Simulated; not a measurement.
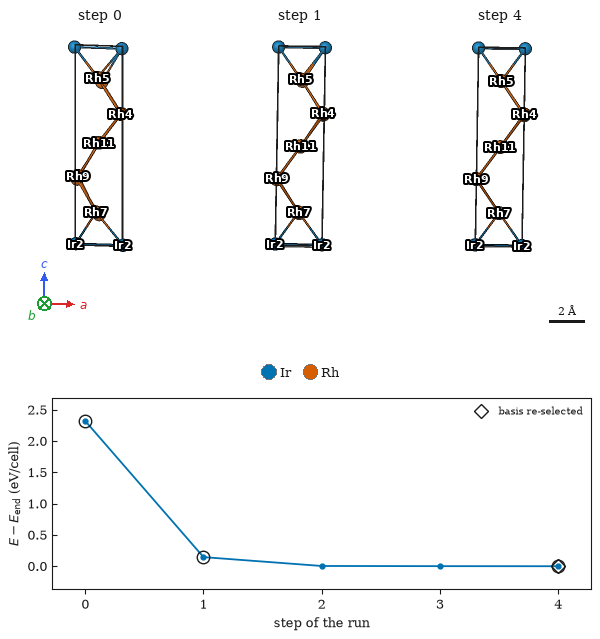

Frames of a relaxation of solid IrRh$_{5}$ (a generated structure, set up in P1) (coarse preliminary run), marked on the history of the run. Style: ball-and-stick. Shown: the cell of the calculation, along the b axis.

The calculation used DFT PBE, scalar-relativistic, plane waves, PAW. Set-up: plane-wave cutoff 420 eV; k-point mesh 8 × 4 × 2; occupations gaussian; smearing width 0.2 eV; no spin polarisation; cell and atoms relaxed; force threshold 0.025 eV/Å; at most 60 steps.

Question: What happens along the run?

Answer: Over 3 accepted moves (4 points after the start) the energy falls by 2.321 eV per cell of the calculation. The largest force component goes from 2.5 to 0.0066 eV/Å. The pressure goes from 10.62 to −0.14 GPa. The SCF was repeated once at an unchanged geometry on a basis and grid sized afresh for the cell, which shifted the energy by 1.2 meV per cell of the calculation at most. The atom that moves furthest relative to the cell is a Rh atom (0.25 Å along [−3 0 1]). By element the largest moves are Rh 0.25 Å, Ir 0.20 Å. The volume changes by +0.9 %, with a 2.750 → 2.718 Å (−1.2 %), b 5.266 → 5.436 Å (+3.2 %), c 11.641 → 11.497 Å (−1.2 %), α 88.2° → 90.0°, β 91.9° → 90.0°. Some distances before and after: Ir–Rh 3.078 → 2.707 Å, Rh–Rh 2.393 → 2.703 Å, Rh–Rh 3.014 → 2.704 Å, Rh–Rh 3.003 → 2.731 Å. The space group (tolerance 0.01 Å) goes from P1 (No. 1) to P4/mmm (No. 123). Energy changes below include the shifts from bases selected anew. From step 0 to 1: a Rh atom moves most (0.20 Å), volume +1.2 %, energy −2.175 eV per cell of the calculation. From step 1 to 4: a Rh atom moves most (0.08 Å), volume −0.4 %, energy −0.146 eV per cell of the calculation.

| step | E − E(0), meV/atom | largest force component, eV/Å | pressure, GPa | volume, Å³/atom | note |
| --- | --- | --- | --- | --- | --- |
| 0 | 0.00 | 2.4841 | 10.62 | 14.033 |  |
| 1 | -181.28 | 0.5049 | -0.64 | 14.205 |  |
| 2 | -193.09 | 0.0909 | 0.96 | 14.100 |  |
| 3 | -193.32 | 0.0066 | -0.13 | 14.155 |  |
| 4 | -193.42 | 0.0066 | -0.14 | 14.155 | same geometry, new basis |

Time and hardware: the PBE cell relaxation behind this (12 atoms in its input) took 4.1 min on one thread of Intel Xeon Platinum 8488C (Sapphire Rapids), with a peak memory of 0.82 GiB. Launch command: `dft run input.yaml --threads 1 --pin off --max-ram 2560MiB --backend cpu --events-out ev --progress --plain --runs-dir out`. The host was shared with other jobs. The program was a development build.
